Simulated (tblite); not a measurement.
# Run report: TaNH2OF2, energy and gradient calculation

The run: energy and gradient calculation of TaNH2OF2. Method and program: GFN1-xTB, R-SCC (tblite 0.8.0).

The geometry comes from this level: PBE0-D4/def2-TZVP.

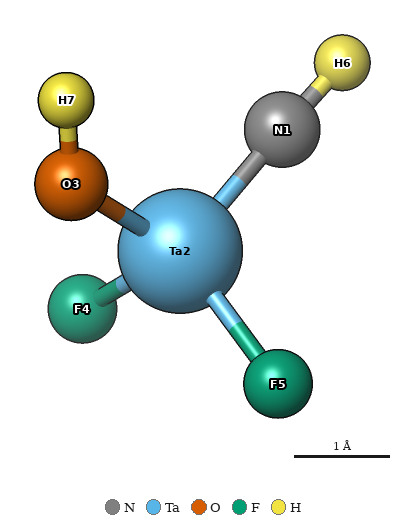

Fig. 1: The input geometry (ball-and-stick view, seen at a tilt; atoms are numbered from 1 in the order of the input). Sticks mark near contacts. Bond lengths as drawn: F–Ta 1.88 Å, H–N 1.01 Å, H–O 0.96 Å, N–Ta 1.76 Å and O–Ta 1.89 Å.

The input (script.py)
```python
import json
import numpy as np
from tblite.interface import Calculator

symbols = ["N", "Ta", "O", "F", "F", "H", "H"]
numbers = np.array([7, 73, 8, 9, 9, 1, 1])
positions = np.array([  # bohr
    [-1.509135, 1.901820, 1.167095],
    [-0.135493, -0.241507, -0.968485],
    [2.437558, -2.055077, 0.733592],
    [-2.631444, -2.507667, -2.109123],
    [1.284069, 1.570551, -3.683076],
    [-2.344205, 3.151874, 2.328521],
    [3.014491, -1.948686, 2.445117],
])

xtb = Calculator("GFN1-xTB", numbers, positions, charge=0, uhf=0)
xtb.set("accuracy", 0.1)
wfn = xtb.singlepoint()

print(f"E(total): {wfn.get('energy') * 627.5095:.8f} kcal/mol")
eps = np.atleast_2d(wfn.get("orbital-energies")) * 27.211386
occ = np.atleast_2d(wfn.get("orbital-occupations"))
filled = occ.sum(axis=0) if eps.shape[0] == 1 else occ[0]
homo = np.nonzero(filled > 0.5)[0].max()
print("  MO   occupation   energy/eV")
for i in range(max(0, homo - 4), min(eps.shape[1], homo + 5)):
    print(f"{i + 1:4d} {filled[i]:10.4f} {eps[0, i]:12.4f}")
mu = wfn.get("dipole") * 2.541746
print(f"dipole: {np.linalg.norm(mu):.4f} D, components " + " ".join(f"{c:.4f}" for c in mu))
q = wfn.get("charges")
g = wfn.get("gradient")
print("atom     charge      dE/dx        dE/dy        dE/dz   (Eh/bohr)")
for i, s in enumerate(symbols):
    print(f"{s:<2}{i + 1:<3} {q[i]:9.4f} {g[i, 0]:12.7f} {g[i, 1]:12.7f} {g[i, 2]:12.7f}")
print(f"gradient norm {np.linalg.norm(g):.6f} Eh/bohr")
out = {k: np.asarray(wfn.get(k)).tolist() for k in ("energy", "gradient", "charges", "dipole", "orbital-energies", "orbital-occupations")}
out.update(symbols=symbols, positions=(positions * 0.529177210903).tolist())
json.dump(out, open("results.json", "w"))
```

Machine: 1 thread of Intel Xeon @ 2.70GHz, 189 GiB of memory available, shared host.

Launched with:
```bash
python script.py
```

Output
```
------------------------------------------------------------
  cycle        total energy    energy error   density error
------------------------------------------------------------
      1     -21.05479116790  -2.1146897E+01   1.0354305E+00
      2     -21.31580038766  -2.6100922E-01   3.5909463E-01
      3     -21.33423897401  -1.8438586E-02   2.1459926E-01
      4     -21.34619639976  -1.1957426E-02   1.3388867E-01
      5     -21.35382603303  -7.6296333E-03   6.0193766E-02
      6     -21.35585693029  -2.0308973E-03   1.2267711E-02
      7     -21.35589768794  -4.0757649E-05   9.1656853E-03
      8     -21.35593987281  -4.2184869E-05   1.9380741E-03
      9     -21.35594144571  -1.5728958E-06   7.7431612E-04
     10     -21.35594173284  -2.8712903E-07   1.2202820E-05
     11     -21.35594173292  -8.4842355E-11   6.0078475E-06
     12     -21.35594173294  -1.7841728E-11   3.4550829E-07
------------------------------------------------------------

 total:                                   0.006 sec
E(total): -13401.05631887 kcal/mol
  MO   occupation   energy/eV
  12     2.0000     -13.0474
  13     2.0000     -13.0184
  14     2.0000     -12.9386
  15     2.0000     -11.0797
  16     2.0000     -11.0513
  17     0.0000      -7.1856
  18     0.0000      -6.9698
  19     0.0000      -5.3470
  20     0.0000      -5.2973
dipole: 2.9296 D, components 1.0737 0.0197 2.7257
atom     charge      dE/dx        dE/dy        dE/dz   (Eh/bohr)
N 1     -0.6682    0.0062075   -0.0093960   -0.0089123
Ta2      1.7851   -0.0191041    0.0299709    0.0301958
O 3     -0.7165    0.0162419   -0.0141340    0.0037772
F 4     -0.4921   -0.0089109   -0.0112101   -0.0063746
F 5     -0.4921    0.0071425    0.0055150   -0.0128365
H 6      0.2353    0.0022575   -0.0039550   -0.0046292
H 7      0.3484   -0.0038345    0.0032092   -0.0012203
gradient norm 0.058478 Eh/bohr
```

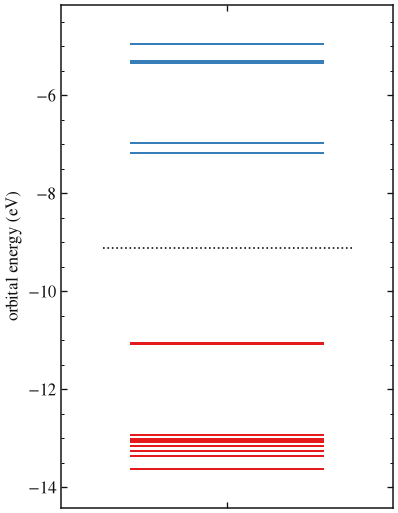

Fig. 2: Orbital energies near the frontier; the dotted line parts filled from empty levels, and levels within 0.02 eV of each other stand side by side. Highest filled −11.05 eV, lowest empty −7.19 eV, 3.86 eV apart.

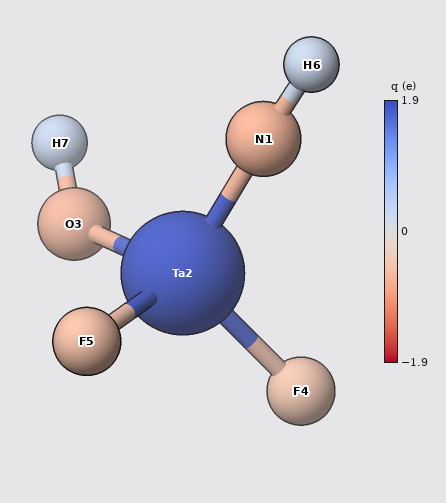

Fig. 3: Mulliken charges, as the colour of each atom (ball-and-stick view, seen at a tilt; atoms are numbered from 1 in the order of the input). By element: N −0.67, Ta +1.79, O −0.72, F −0.49 and H +0.24 to +0.35 e.

Key numbers

- outcome: converged
- total energy: −21.355942 hartree
- basis functions: 29
- largest force: 2.398 eV/Å
- HOMO: −11.05 eV
- LUMO: −7.19 eV
- dipole moment: 2.93 D
- peak memory: 0.067 GiB

Cost: the tblite run behind this (7 atoms in its input) took 0.19 s on one thread of Intel Xeon at 2.7 GHz. The machine was shared, so the time is rough.
